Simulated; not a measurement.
In doubt: masses and optical values from hybrid runs of this build are listed as unsure (in some of the runs), which bears on the screening that GW takes from such a start.

The crystal is GaAs (honeycomb monolayer).

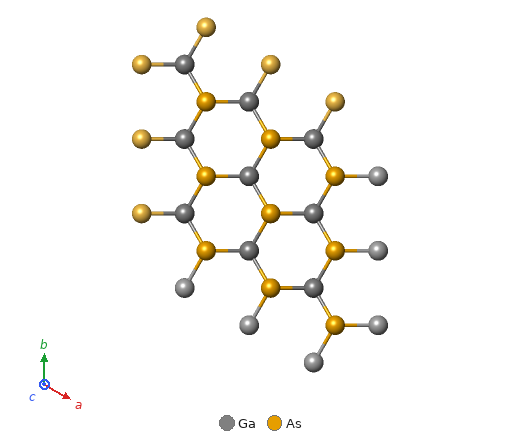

The structure (gallium grey, arsenic orange). 3×3×1 cells are drawn. Some periodic images of atoms are drawn too.

The cell holds 2 atoms: 1 Ga and 1 As. Cell: a = 4.043 Å, b = 4.043 Å, c = 24.400 Å, α = 90.0°, β = 90.0°, γ = 120.0°. Vacuum lies along c.

```
Ga As
1.0
     4.04346    0.00000    0.00000
    -2.02173    3.50174    0.00000
     0.00000    0.00000   24.40000
Ga As
1 1
Direct
  0.33333 0.66667 0.48807
  0.66667 0.33333 0.51193
```

The structure was relaxed with PBE. The runs that relaxed it are not among those shown.

Gaps computed with an electronic-structure code without a self-energy: HSE06 1.98 eV and PBE0 2.68 eV.

Question: What gap should G0W0 on HSE06 give (6×6×1 mesh, 311 empty bands, screening to 54 eV, PAW set soft_1 files)?

About 2.90 eV: on its mesh the run moves the gap from 1.93 eV by +0.97 eV. Among the scalar-relativistic levels given, PBE0 is nearest (−0.22 eV). Bands and cutoff are finite, so the gap is not at the basis limit. The miss can reach some tenths of an eV and take either sign; the mesh is an error of its own. The mesh in the plane is coarse for a sheet; gap and any exciton binding can still move on denser ones. The many-body steps are scalar-relativistic: spin-orbit coupling is not in them.

Wall times of the underlying runs (GaAs, 2 atoms, cutoff 420 eV), all on 4 threads of Arm Neoverse V1, shared host:

| run | level | k-mesh | empty bands | screening cutoff | frequencies | wall time |
| --- | --- | --- | --- | --- | --- | --- |
| SCF and bands | HSE06 | 3×3×1 | – | – | – | 22 s |
| G0W0 | HSE06 | 6×6×1 | 311 | 54 eV | contour deformation | 5.3 min |
| SCF and bands | PBE0 | 3×3×1 | – | – | – | 21 s |

[Paths, hosts, dates, memory and timing lines, banners, echoed tables and standing remarks are left out of the program output.]

[Logs are printed without paths, hosts, clocks, repeated set-up lines and the standing remarks that a program may print on its own settings, such as how far it seeks lower states.]

[Runs of the session that timed out or met a known fault of the program may be left out.]

[Cells called generated may have been cut or substituted from an entry of the Crystallography Open Database or the Materials Project.]

[Hosts, paths, dates, database ids (printed as entryN), source tags and the programs' standing remarks are cut or masked in the printed files.]
